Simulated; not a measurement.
## Electronic structure of C2H8F2N2Si (SMILES CN([SiH3])C(N)(F)F) in real space

Input

```
crystal:
  periodic: [false, false, false]
  atoms:
    - { symbol: C, position_ang: [-0.6771, 0.5198, 1.2641] }
    - { symbol: "N", position_ang: [-0.1054, -0.3085, 0.2428] }
    - { symbol: Si, position_ang: [1.1702, -1.3164, 0.7054] }
    - { symbol: C, position_ang: [0.1202, 0.432, -0.9935] }
    - { symbol: "N", position_ang: [-1.2297, 0.7299, -1.5651] }
    - { symbol: F, position_ang: [0.7515, 1.5738, -0.8236] }
    - { symbol: F, position_ang: [0.7062, -0.3089, -1.9284] }
    - { symbol: H, position_ang: [-1.6476, 0.99, 0.9112] }
    - { symbol: H, position_ang: [-0.9522, 0.0195, 2.2087] }
    - { symbol: H, position_ang: [-0.0721, 1.4036, 1.5556] }
    - { symbol: H, position_ang: [1.4264, -2.3358, -0.3079] }
    - { symbol: H, position_ang: [0.8383, -1.977, 2.0024] }
    - { symbol: H, position_ang: [2.3478, -0.4451, 0.9247] }
    - { symbol: H, position_ang: [-1.6768, -0.1549, -1.7185] }
    - { symbol: H, position_ang: [-1.0215, 1.1273, -2.4487] }
basis:
  gaussian: { orbitals: def2-SVP }
hamiltonian:
  xc: pbe
relax:
  f_tol: 0.015
  max_steps: 40
output:
  orbitals: {}
```

Command:

```sh
dft run input.yaml --threads 2 --pin off --max-ram 3072MiB --backend cpu --events-out ev --progress --plain --runs-dir out
```

The fields are those of the relaxed geometry.

Method: RKS PBE/def2-SVP.

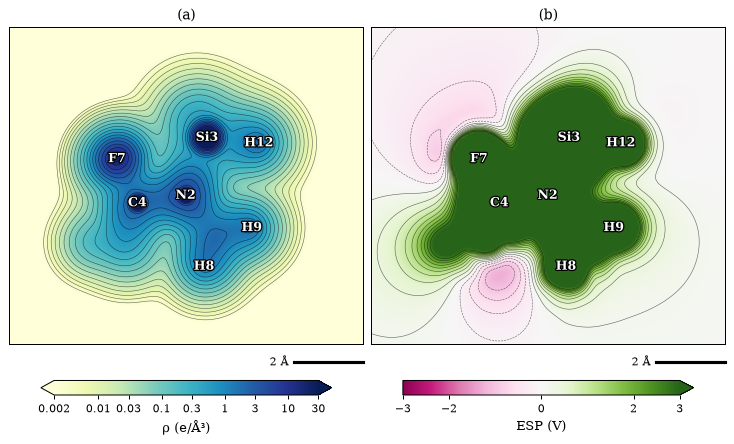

Figure 1. (a) total electron density; (b) molecular electrostatic potential on the plane of atoms N2, Si3 and H12.

What do the fields say about this system?

The section cuts through N, Si, C, F and H sites.
C–F (1.41 Å): ρ at the midpoint is about 1.9 e/Å³, with its minimum of 1.6 e/Å³ about 0.5 Å from C.
C–N (1.41 Å): the density is about 2.1 e/Å³ at the midpoint.
Si–N (1.78 Å): ρ at the midpoint is about 0.97 e/Å³.
Si–H (1.50 Å): the density is about 0.75 e/Å³ at the midpoint.
In this plane, outside the dense part of the molecule, the potential is most negative (−1.3 V) near N5, which lies off the plane.

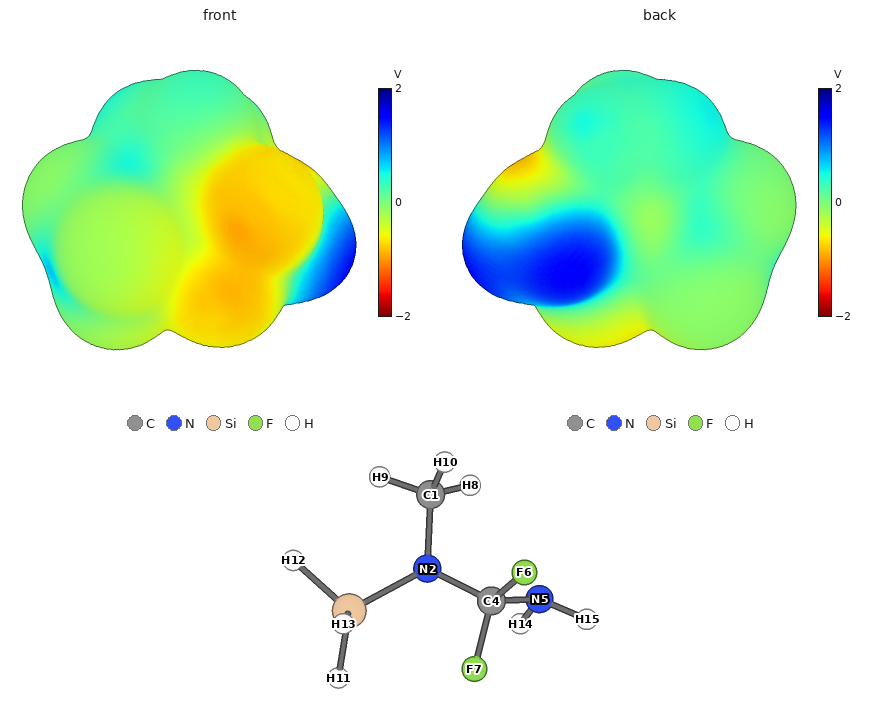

Figure 2. The molecular electrostatic potential painted on the density surface at 0.001 e/bohr³, seen from the front and from behind; the colour scale runs from red (negative) to blue (positive). The bare structure is drawn below in the same view.

Where is the surface potential most negative and most positive?

The most negative region (about −0.9 V) lies over F6 and F7, the most positive (about +1.5 V) over H14 and H15.

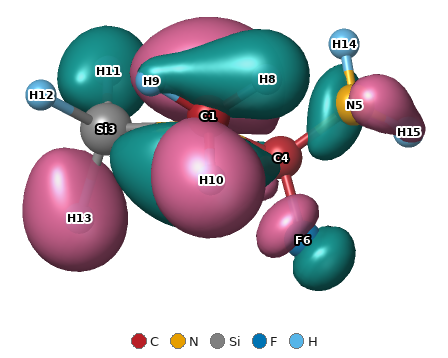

Figure 3. The HOMO at ±0.08 Å⁻³ᐟ² (teal and pink are the two phases), seen from one side.

What is the character of this orbital?

By Hirshfeld shares it lies mainly on N2 (about 50 %) and C1 (about 10 %). Its energy is −5.70 eV.

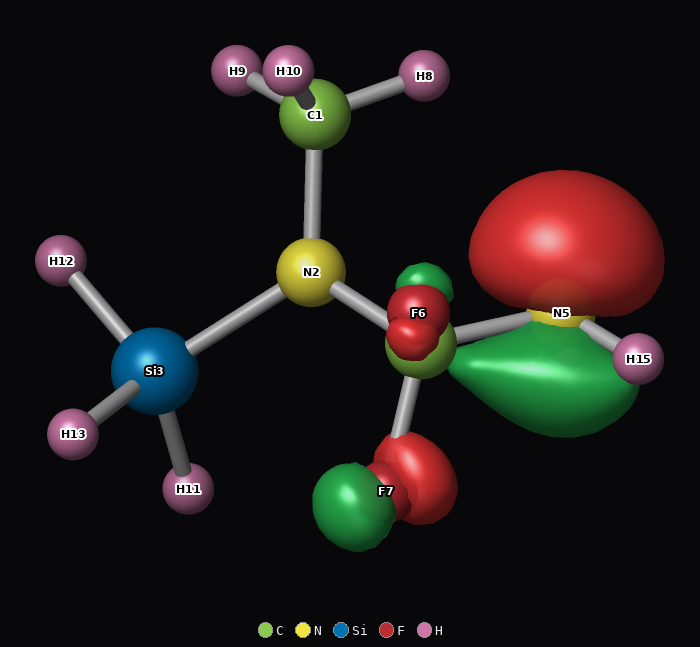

Figure 4. The HOMO−1 at ±0.2 Å⁻³ᐟ² (green and red are the two phases), seen at a tilt.

Describe this orbital and give its energy.

By Hirshfeld shares it lies mainly on N5 (about 65 %), F7 (about 10 %) and C4 (about 5 %); largely a lone pair of N5. Its energy is −6.54 eV.

A run of the PBE/def2-SVP relaxation behind this (15 atoms in its input) took 85 s on 2 threads of Arm Neoverse N1, with a peak memory of 0.2 GiB. The host was shared, so the time is rough. The program was a development build.
